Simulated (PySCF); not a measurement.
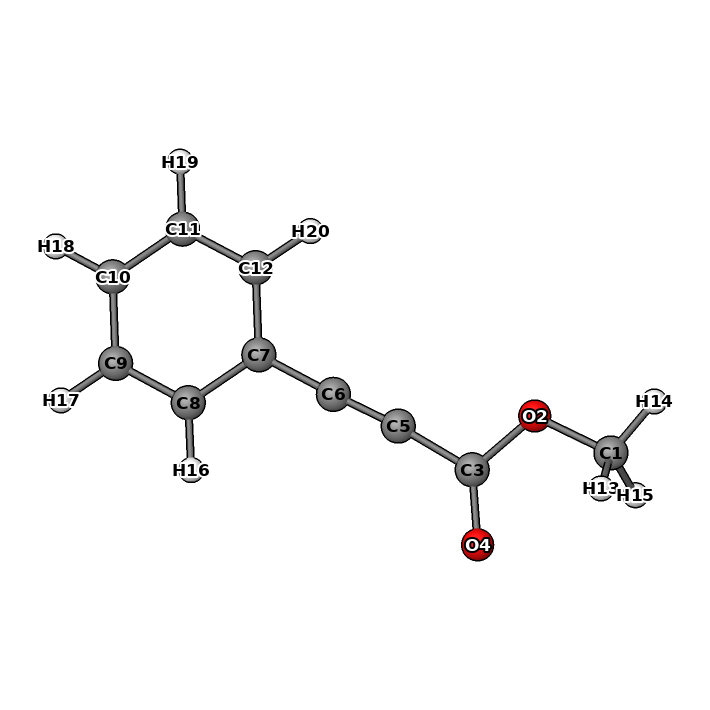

The questions are on ESP-fitted charges. Computed geometry: GFN2-xTB optimisation. No frequency run is at hand to confirm it as a minimum. Properties computed with PBE0/pcSseg-1, gas phase (PySCF 2.14.0).

List the ESP-fitted charges.

| atom | value (e) |
| --- | --- |
| C1 | −0.19 |
| O2 | −0.36 |
| C3 | 1.03 |
| O4 | −0.57 |
| C5 | −0.53 |
| C6 | 0.06 |
| C7 | 0.23 |
| C8 | −0.22 |
| C9 | −0.12 |
| C10 | −0.14 |
| C11 | −0.11 |
| C12 | −0.23 |
| H13 | 0.11 |
| H14 | 0.15 |
| H15 | 0.11 |
| H16 | 0.18 |
| H17 | 0.15 |
| H18 | 0.15 |
| H19 | 0.14 |
| H20 | 0.17 |

Timing: the PBE0/pcSseg-1 NMR shielding run behind this (20 atoms in its input) needed 50 s (wall time) on one thread of Arm Neoverse V1, with a peak memory of 1.1 GiB. The host was shared, so the time is rough.
